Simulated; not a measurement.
# Shell filling in a parabolic well with ω = 1.56 hartree*, N = 25 to 31

Aim: add electrons one at a time to a parabolic well with ω = 1.56 hartree*, try the lowest free levels for each, keep the configuration of least energy, and see where shells close.

The numbers are computed with a radial solver (version 2): non-relativistic spin-polarised Kohn-Sham, exchange-only LDA, spherically averaged shells.

### Step 1. The model

* well: a parabolic well with ω = 1.56 hartree*
* functional: exchange-only LDA
* levels: named by radial order: 1s, 1p, 1d, 2s, 1f and so on
* units: effective atomic units, hartree* and bohr*
* configuration carried in: 1s2 1p6 1d10 2s2 1f(up 4, down 0) (N = 24, energy 271.006437)

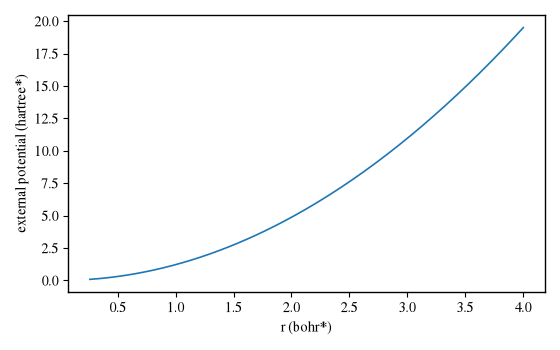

The external potential that the electrons feel.

### Step 2. 25 electrons

Trying: add 1f up. The run's settings:

```ini
kind = parabolic
xc = LDAX
omega = 1.56  # hartree
z = 0  # e
electrons = 25
background = 0  # e
configuration = 1s2 1p6 1d10 2s2 1f(up 5, down 0)
```

Run with:

```console
$ python run_model.py task.json out
```

task.json names the series; the program runs every candidate in turn, and a move starts from the lowest state found so far. In the records, mag is the spin moment and err the last SCF error; their hartree and bohr are effective units.

From the run's result record (rounded, not every field):

```text
{
  "status": "converged",
  "energy_total [hartree]": 289.401047,
  "energy_kinetic [hartree]": 38.38519,
  "energy_external [hartree]": 109.2621,
  "energy_hartree [hartree]": 154.5819,
  "energy_xc [hartree]": -12.82807,
  "energy_background [hartree]": 0.0,
  "orbitals [level, occupation, hartree, mean radius in bohr]": [
    ["1s up", 1, 16.1211, 1.32334],
    ["1p up", 3, 16.8572, 1.66162],
    ["1d up", 5, 17.6846, 1.90016],
    ["2s up", 1, 17.8558, 1.65551],
    ["1f up", 5, 18.5939, 2.08873],
    ["1s down", 1, 16.1692, 1.29865],
    ["1p down", 3, 16.9323, 1.64527],
    ["1d down", 5, 17.7757, 1.89187],
    ["2s down", 1, 17.9209, 1.66471]
  ],
  "r2_mean [bohr^2]": 3.591784,
  "mag [bohr magneton]": 5,
  "err": 7.7e-10
}
```

Trying: add 1f down. Changed: configuration = 1s2 1p6 1d10 2s2 1f(up 4, down 1).

Result:

```text
{
  "status": "converged",
  "energy_total [hartree]": 289.479653,
  "energy_kinetic [hartree]": 38.37505,
  "energy_external [hartree]": 109.2849,
  "energy_hartree [hartree]": 154.5666,
  "energy_xc [hartree]": -12.74689,
  "energy_background [hartree]": 0.0,
  "orbitals [level, occupation, hartree, mean radius in bohr]": [
    ["1s up", 1, 16.129, 1.31872],
    ["1p up", 3, 16.87, 1.65876],
    ["1d up", 5, 17.7002, 1.89882],
    ["2s up", 1, 17.8661, 1.6573],
    ["1f up", 4, 18.6107, 2.08844],
    ["1s down", 1, 16.1577, 1.30404],
    ["1p down", 3, 16.9148, 1.6491],
    ["1d down", 5, 17.7544, 1.89398],
    ["2s down", 1, 17.9048, 1.66287],
    ["1f down", 1, 18.6694, 2.08713]
  ],
  "r2_mean [bohr^2]": 3.592535,
  "mag [bohr magneton]": 3,
  "err": 6.8e-11
}
```

Trying: add 2p up. Changed: configuration = 1s2 1p6 1d10 2s2 1f(up 4, down 0) 2p(up 1, down 0).

Result:

```text
{
  "status": "converged",
  "energy_total [hartree]": 289.673033,
  "energy_kinetic [hartree]": 38.40305,
  "energy_external [hartree]": 109.3587,
  "energy_hartree [hartree]": 154.6826,
  "energy_xc [hartree]": -12.7713,
  "energy_background [hartree]": 0.0,
  "orbitals [level, occupation, hartree, mean radius in bohr]": [
    ["1s up", 1, 16.1414, 1.3366],
    ["1p up", 3, 16.8637, 1.66827],
    ["1d up", 5, 17.6848, 1.90405],
    ["2s up", 1, 17.874, 1.65648],
    ["1f up", 4, 18.5905, 2.09118],
    ["2p up", 1, 18.8686, 1.86395],
    ["1s down", 1, 16.2072, 1.32558],
    ["1p down", 3, 16.9412, 1.6594],
    ["1d down", 5, 17.7709, 1.89767],
    ["2s down", 1, 17.9522, 1.65727]
  ],
  "r2_mean [bohr^2]": 3.59496,
  "mag [bohr magneton]": 5,
  "err": 7.2e-10
}
```

Trying: move 1f up to 1f down: the same state as a run above.

Trying: move 1f up to 2p up: the same state as a run above.

| candidate | configuration | above the lowest (hartree*) |
| --- | --- | --- |
| add 1f up | 1s2 1p6 1d10 2s2 1f(up 5, down 0) | lowest |
| add 1f down | 1s2 1p6 1d10 2s2 1f(up 4, down 1) | 0.0786 |
| add 2p up | 1s2 1p6 1d10 2s2 1f(up 4, down 0) 2p(up 1, down 0) | 0.272 |
| move 1f up to 1f down | 1s2 1p6 1d10 2s2 1f(up 4, down 1) | 0.0786 |
| move 1f up to 2p up | 1s2 1p6 1d10 2s2 1f(up 4, down 0) 2p(up 1, down 0) | 0.272 |

The series goes on from 1s2 1p6 1d10 2s2 1f(up 5, down 0).

### Step 3. N = 26

Trying: add 1f up. The run's settings:

```ini
kind = parabolic
xc = LDAX
omega = 1.56  # hartree
z = 0  # e
electrons = 26
background = 0  # e
configuration = 1s2 1p6 1d10 2s2 1f(up 6, down 0)
```

From the run's result record (rounded, not every field):

```text
{
  "status": "converged",
  "energy_total [hartree]": 308.193602,
  "energy_kinetic [hartree]": 40.16672,
  "energy_external [hartree]": 116.1201,
  "energy_hartree [hartree]": 165.3326,
  "energy_xc [hartree]": -13.42585,
  "energy_background [hartree]": 0.0,
  "orbitals [level, occupation, hartree, mean radius in bohr]": [
    ["1s up", 1, 16.5463, 1.32983],
    ["1p up", 3, 17.2749, 1.67163],
    ["1d up", 5, 18.0925, 1.91179],
    ["2s up", 1, 18.2582, 1.66479],
    ["1f up", 6, 18.9908, 2.10102],
    ["1s down", 1, 16.6021, 1.30073],
    ["1p down", 3, 17.3624, 1.65247],
    ["1d down", 5, 18.1983, 1.90225],
    ["2s down", 1, 18.3337, 1.67589]
  ],
  "r2_mean [bohr^2]": 3.670413,
  "mag [bohr magneton]": 6,
  "err": 1.7e-09
}
```

Trying: add 1f down. Changed: configuration = 1s2 1p6 1d10 2s2 1f(up 5, down 1).

Result:

```text
{
  "status": "converged",
  "energy_total [hartree]": 308.288448,
  "energy_kinetic [hartree]": 40.15459,
  "energy_external [hartree]": 116.1477,
  "energy_hartree [hartree]": 165.3141,
  "energy_xc [hartree]": -13.32793,
  "energy_background [hartree]": 0.0,
  "orbitals [level, occupation, hartree, mean radius in bohr]": [
    ["1s up", 1, 16.5536, 1.32534],
    ["1p up", 3, 17.287, 1.6689],
    ["1d up", 5, 18.1071, 1.91054],
    ["2s up", 1, 18.2677, 1.66656],
    ["1f up", 5, 19.0065, 2.10077],
    ["1s down", 1, 16.5906, 1.30613],
    ["1p down", 3, 17.3449, 1.65635],
    ["1d down", 5, 18.177, 1.90438],
    ["2s down", 1, 18.3174, 1.67403],
    ["1f down", 1, 19.082, 2.09923]
  ],
  "r2_mean [bohr^2]": 3.671284,
  "mag [bohr magneton]": 4,
  "err": 2.5e-10
}
```

Trying: add 2p up. Changed: configuration = 1s2 1p6 1d10 2s2 1f(up 5, down 0) 2p(up 1, down 0).

Result:

```text
{
  "status": "converged",
  "energy_total [hartree]": 308.462016,
  "energy_kinetic [hartree]": 40.18535,
  "energy_external [hartree]": 116.2158,
  "energy_hartree [hartree]": 165.4253,
  "energy_xc [hartree]": -13.36445,
  "energy_background [hartree]": 0.0,
  "orbitals [level, occupation, hartree, mean radius in bohr]": [
    ["1s up", 1, 16.5664, 1.3434],
    ["1p up", 3, 17.2812, 1.67841],
    ["1d up", 5, 18.0924, 1.91567],
    ["2s up", 1, 18.2762, 1.66546],
    ["1f up", 5, 18.9871, 2.10337],
    ["2p up", 1, 19.2618, 1.87201],
    ["1s down", 1, 16.6404, 1.32801],
    ["1p down", 3, 17.3714, 1.66686],
    ["1d down", 5, 18.1936, 1.90814],
    ["2s down", 1, 18.3646, 1.66824]
  ],
  "r2_mean [bohr^2]": 3.673437,
  "mag [bohr magneton]": 6,
  "err": 6.2e-10
}
```

Trying: move 1f up to 1f down: the same state as a run above.

Trying: move 1f up to 2p up: the same state as a run above.

| candidate | configuration | above the lowest (hartree*) |
| --- | --- | --- |
| add 1f up | 1s2 1p6 1d10 2s2 1f(up 6, down 0) | lowest |
| add 1f down | 1s2 1p6 1d10 2s2 1f(up 5, down 1) | 0.0948 |
| add 2p up | 1s2 1p6 1d10 2s2 1f(up 5, down 0) 2p(up 1, down 0) | 0.268 |
| move 1f up to 1f down | 1s2 1p6 1d10 2s2 1f(up 5, down 1) | 0.0948 |
| move 1f up to 2p up | 1s2 1p6 1d10 2s2 1f(up 5, down 0) 2p(up 1, down 0) | 0.268 |

The series goes on from 1s2 1p6 1d10 2s2 1f(up 6, down 0).

### Step 4. N = 27

Trying: add 1f up. The run's settings:

```ini
kind = parabolic
xc = LDAX
omega = 1.56  # hartree
z = 0  # e
electrons = 27
background = 0  # e
configuration = 1s2 1p6 1d10 2s2 1f(up 7, down 0)
```

From the run's result record (rounded, not every field):

```text
{
  "status": "converged",
  "energy_total [hartree]": 327.381887,
  "energy_kinetic [hartree]": 41.91159,
  "energy_external [hartree]": 123.0978,
  "energy_hartree [hartree]": 176.4058,
  "energy_xc [hartree]": -14.03332,
  "energy_background [hartree]": 0.0,
  "orbitals [level, occupation, hartree, mean radius in bohr]": [
    ["1s up", 1, 16.968, 1.33605],
    ["1p up", 3, 17.6897, 1.68142],
    ["1d up", 5, 18.4978, 1.92325],
    ["2s up", 1, 18.6579, 1.67406],
    ["1f up", 7, 19.3854, 2.11316],
    ["1s down", 1, 17.0312, 1.30264],
    ["1p down", 3, 17.7889, 1.65953],
    ["1d down", 5, 18.6174, 1.91252],
    ["2s down", 1, 18.7432, 1.68706]
  ],
  "r2_mean [bohr^2]": 3.74686,
  "mag [bohr magneton]": 7,
  "err": 2.5e-10
}
```

Trying: add 1f down. Changed: configuration = 1s2 1p6 1d10 2s2 1f(up 6, down 1).

Result:

```text
{
  "status": "converged",
  "energy_total [hartree]": 327.491976,
  "energy_kinetic [hartree]": 41.89766,
  "energy_external [hartree]": 123.1299,
  "energy_hartree [hartree]": 176.3841,
  "energy_xc [hartree]": -13.9197,
  "energy_background [hartree]": 0.0,
  "orbitals [level, occupation, hartree, mean radius in bohr]": [
    ["1s up", 1, 16.9748, 1.33167],
    ["1p up", 3, 17.7011, 1.67879],
    ["1d up", 5, 18.5115, 1.92207],
    ["2s up", 1, 18.6667, 1.67581],
    ["1f up", 6, 19.4002, 2.11295],
    ["1s down", 1, 17.0197, 1.30806],
    ["1p down", 3, 17.7713, 1.66346],
    ["1d down", 5, 18.5962, 1.91468],
    ["2s down", 1, 18.7269, 1.68518],
    ["1f down", 1, 19.4914, 2.11124]
  ],
  "r2_mean [bohr^2]": 3.747835,
  "mag [bohr magneton]": 5,
  "err": 7.4e-10
}
```

Trying: add 2p up. Changed: configuration = 1s2 1p6 1d10 2s2 1f(up 6, down 0) 2p(up 1, down 0).

Result:

```text
{
  "status": "converged",
  "energy_total [hartree]": 327.646545,
  "energy_kinetic [hartree]": 41.93101,
  "energy_external [hartree]": 123.1925,
  "energy_hartree [hartree]": 176.4906,
  "energy_xc [hartree]": -13.9676,
  "energy_background [hartree]": 0.0,
  "orbitals [level, occupation, hartree, mean radius in bohr]": [
    ["1s up", 1, 16.9879, 1.3499],
    ["1p up", 3, 17.6957, 1.68832],
    ["1d up", 5, 18.4974, 1.92712],
    ["2s up", 1, 18.6757, 1.67445],
    ["1f up", 6, 19.3816, 2.11544],
    ["2p up", 1, 19.6526, 1.88004],
    ["1s down", 1, 17.0698, 1.33026],
    ["1p down", 3, 17.7979, 1.67419],
    ["1d down", 5, 18.6128, 1.91851],
    ["2s down", 1, 18.7738, 1.6792]
  ],
  "r2_mean [bohr^2]": 3.749742,
  "mag [bohr magneton]": 7,
  "err": 2.6e-11
}
```

Trying: move 1f up to 1f down: the same state as a run above.

Trying: move 1f up to 2p up: the same state as a run above.

| candidate | configuration | above the lowest (hartree*) |
| --- | --- | --- |
| add 1f up | 1s2 1p6 1d10 2s2 1f(up 7, down 0) | lowest |
| add 1f down | 1s2 1p6 1d10 2s2 1f(up 6, down 1) | 0.110 |
| add 2p up | 1s2 1p6 1d10 2s2 1f(up 6, down 0) 2p(up 1, down 0) | 0.265 |
| move 1f up to 1f down | 1s2 1p6 1d10 2s2 1f(up 6, down 1) | 0.110 |
| move 1f up to 2p up | 1s2 1p6 1d10 2s2 1f(up 6, down 0) 2p(up 1, down 0) | 0.265 |

Lowest: 1s2 1p6 1d10 2s2 1f(up 7, down 0).

From the same record, its empty bound levels (hartree) and its density (bohr, e/bohr³):

```text
empty: [["2p up", 19.644], ["1g up", 20.344], ["2d up", 20.677], ["1f down", 19.515], ["2p down", 19.728], ["1g down", 20.476], ["2d down", 20.764]]
r: [0.07743, 0.272, 0.4665, 0.6611, 0.8557, 1.05, 1.245, 1.439, 1.634, 1.828, 2.023, 2.218, 2.412, 2.607, 2.801, 2.996, 3.19, 3.385, 3.58, 3.774]
n: [0.6604, 0.6231, 0.5606, 0.4997, 0.4642, 0.4629, 0.4855, 0.5073, 0.5027, 0.4571, 0.3733, 0.27, 0.1717, 0.09485, 0.04558, 0.01887, 0.006788, 0.002099, 0.0005606, 0.000131]
```

### Step 5. 28 electrons

Trying: add 1f down. The run's settings:

```ini
kind = parabolic
xc = LDAX
omega = 1.56  # hartree
z = 0  # e
electrons = 28
background = 0  # e
configuration = 1s2 1p6 1d10 2s2 1f(up 7, down 1)
```

From the run's result record (rounded, not every field):

```text
{
  "status": "converged",
  "energy_total [hartree]": 347.088098,
  "energy_kinetic [hartree]": 43.6055,
  "energy_external [hartree]": 130.2312,
  "energy_hartree [hartree]": 187.7726,
  "energy_xc [hartree]": -14.52125,
  "energy_background [hartree]": 0.0,
  "orbitals [level, occupation, hartree, mean radius in bohr]": [
    ["1s up", 1, 17.3927, 1.33772],
    ["1p up", 3, 18.1123, 1.68846],
    ["1d up", 5, 18.9134, 1.93343],
    ["2s up", 1, 19.0632, 1.68506],
    ["1f up", 7, 19.7917, 2.125],
    ["1s down", 1, 17.445, 1.30982],
    ["1p down", 3, 18.1942, 1.67043],
    ["1d down", 5, 19.012, 1.92488],
    ["2s down", 1, 19.1332, 1.69633],
    ["1f down", 1, 19.8977, 2.12316]
  ],
  "r2_mean [bohr^2]": 3.822415,
  "mag [bohr magneton]": 6,
  "err": 1.5e-10
}
```

Trying: add 2p up. Changed: configuration = 1s2 1p6 1d10 2s2 1f(up 7, down 0) 2p(up 1, down 0).

Result:

```text
{
  "status": "converged",
  "energy_total [hartree]": 347.224388,
  "energy_kinetic [hartree]": 43.64129,
  "energy_external [hartree]": 130.2886,
  "energy_hartree [hartree]": 187.8744,
  "energy_xc [hartree]": -14.5799,
  "energy_background [hartree]": 0.0,
  "orbitals [level, occupation, hartree, mean radius in bohr]": [
    ["1s up", 1, 17.4062, 1.35614],
    ["1p up", 3, 18.1074, 1.69802],
    ["1d up", 5, 18.8998, 1.93842],
    ["2s up", 1, 19.0727, 1.68345],
    ["1f up", 7, 19.7737, 2.12738],
    ["2p up", 1, 20.041, 1.88803],
    ["1s down", 1, 17.4954, 1.33233],
    ["1p down", 3, 18.2209, 1.68137],
    ["1d down", 5, 19.0287, 1.92878],
    ["2s down", 1, 19.1798, 1.69017]
  ],
  "r2_mean [bohr^2]": 3.824098,
  "mag [bohr magneton]": 8,
  "err": 1.6e-10
}
```

Trying: add 2p down. Changed: configuration = 1s2 1p6 1d10 2s2 1f(up 7, down 0) 2p(up 0, down 1).

Result:

```text
{
  "status": "converged",
  "energy_total [hartree]": 347.304138,
  "energy_kinetic [hartree]": 43.63989,
  "energy_external [hartree]": 130.3147,
  "energy_hartree [hartree]": 187.8516,
  "energy_xc [hartree]": -14.50201,
  "energy_background [hartree]": 0.0,
  "orbitals [level, occupation, hartree, mean radius in bohr]": [
    ["1s up", 1, 17.4286, 1.36576],
    ["1p up", 3, 18.1203, 1.70235],
    ["1d up", 5, 18.909, 1.93885],
    ["2s up", 1, 19.0956, 1.67698],
    ["1f up", 7, 19.7826, 2.12617],
    ["1s down", 1, 17.4671, 1.32283],
    ["1p down", 3, 18.2026, 1.67715],
    ["1d down", 5, 19.0141, 1.92918],
    ["2s down", 1, 19.1514, 1.6985],
    ["2p down", 1, 20.117, 1.89654]
  ],
  "r2_mean [bohr^2]": 3.824865,
  "mag [bohr magneton]": 6,
  "err": 4e-10
}
```

Trying: move 1f down to 2p up: the same state as a run above.

Trying: move 1f down to 2p down: the same state as a run above.

Trying: move 1f up to 1f down. Changed: configuration = 1s2 1p6 1d10 2s2 1f(up 6, down 2).

Result:

```text
{
  "status": "converged",
  "energy_total [hartree]": 347.176075,
  "energy_kinetic [hartree]": 43.59444,
  "energy_external [hartree]": 130.2568,
  "energy_hartree [hartree]": 187.7553,
  "energy_xc [hartree]": -14.43052,
  "energy_background [hartree]": 0.0,
  "orbitals [level, occupation, hartree, mean radius in bohr]": [
    ["1s up", 1, 17.3997, 1.33339],
    ["1p up", 3, 18.1237, 1.68585],
    ["1d up", 5, 18.9272, 1.93228],
    ["2s up", 1, 19.0723, 1.68683],
    ["1f up", 6, 19.8065, 2.12482],
    ["1s down", 1, 17.4345, 1.31494],
    ["1p down", 3, 18.1781, 1.674],
    ["1d down", 5, 18.9925, 1.92672],
    ["2s down", 1, 19.1185, 1.69438],
    ["1f down", 2, 19.8766, 2.1237]
  ],
  "r2_mean [bohr^2]": 3.823167,
  "mag [bohr magneton]": 4,
  "err": 1.4e-09
}
```

Trying: move 1f up to 2p up. Changed: configuration = 1s2 1p6 1d10 2s2 1f(up 6, down 1) 2p(up 1, down 0).

Result:

```text
{
  "status": "converged",
  "energy_total [hartree]": 347.342987,
  "energy_kinetic [hartree]": 43.62772,
  "energy_external [hartree]": 130.3236,
  "energy_hartree [hartree]": 187.8499,
  "energy_xc [hartree]": -14.45822,
  "energy_background [hartree]": 0.0,
  "orbitals [level, occupation, hartree, mean radius in bohr]": [
    ["1s up", 1, 17.4128, 1.35175],
    ["1p up", 3, 18.1183, 1.69545],
    ["1d up", 5, 18.9131, 1.93734],
    ["2s up", 1, 19.0809, 1.68537],
    ["1f up", 6, 19.7879, 2.12728],
    ["2p up", 1, 20.0492, 1.88888],
    ["1s down", 1, 17.4834, 1.33783],
    ["1p down", 3, 18.2032, 1.68519],
    ["1d down", 5, 19.0075, 1.93084],
    ["2s down", 1, 19.1638, 1.6882],
    ["1f down", 1, 19.8881, 2.12456]
  ],
  "r2_mean [bohr^2]": 3.825126,
  "mag [bohr magneton]": 6,
  "err": 2.3e-10
}
```

| candidate | configuration | above the lowest (hartree*) |
| --- | --- | --- |
| add 1f down | 1s2 1p6 1d10 2s2 1f(up 7, down 1) | lowest |
| add 2p up | 1s2 1p6 1d10 2s2 1f(up 7, down 0) 2p(up 1, down 0) | 0.136 |
| add 2p down | 1s2 1p6 1d10 2s2 1f(up 7, down 0) 2p(up 0, down 1) | 0.216 |
| move 1f down to 2p up | 1s2 1p6 1d10 2s2 1f(up 7, down 0) 2p(up 1, down 0) | 0.136 |
| move 1f down to 2p down | 1s2 1p6 1d10 2s2 1f(up 7, down 0) 2p(up 0, down 1) | 0.216 |
| move 1f up to 1f down | 1s2 1p6 1d10 2s2 1f(up 6, down 2) | 0.0880 |
| move 1f up to 2p up | 1s2 1p6 1d10 2s2 1f(up 6, down 1) 2p(up 1, down 0) | 0.255 |

Kept: 1s2 1p6 1d10 2s2 1f(up 7, down 1).

(Continued in part 2 of 2.)
